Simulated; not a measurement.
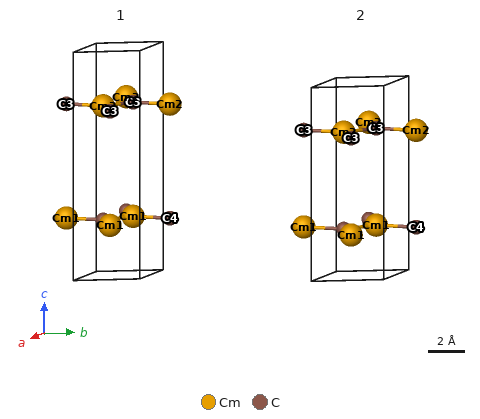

Two geometries of a crystal of CmC (built on the hBN type) (coarse preliminary run), drawn at one scale. One is the start of a relaxation, the other its converged end. A ball-and-stick model of the cell of the calculation, seen slightly off an axis.

These are results of an electronic-structure code, DFT PBEsol, scalar-relativistic, plane waves, PAW, not measurements. Settings: plane-wave cutoff 420 eV; k-point mesh 6 × 6 × 2; occupations gaussian; smearing width 0.05 eV; collinear spin; cell relaxed at fixed volume; force threshold 0.04 eV/Å; at most 40 steps.

Question: Which of the two is the end point?

Answer: Structure 1 is the relaxed one. Over 5 accepted moves (7 points after the start) the energy falls by 0.937 eV per cell of the calculation. All forces vanish by symmetry, so only the cell relaxes. The pressure goes from −7.55 to −0.49 GPa. The SCF was repeated twice at an unchanged geometry on a basis and grid sized afresh for the cell, which shifted the energy by 53.2 meV per cell of the calculation at most. The atoms keep their places relative to the cell (all moves are under 0.005 Å). The drawn cell changes at constant volume: a = b 4.161 → 3.834 Å (−7.9 %), c 11.070 → 13.044 Å (+17.8 %). Among the contacts that change: Cm1–C4 2.403 → 2.213 Å. The space group stays P6_3/mmc (No. 194). The run may lie on a higher electronic state than the lowest, so the end point isn't shown to be the ground-state structure.

The PBEsol fixed-volume relaxation behind this (4 atoms in its input) took 13 s of wall time on 4 threads (processor not recorded). The program was a development build.
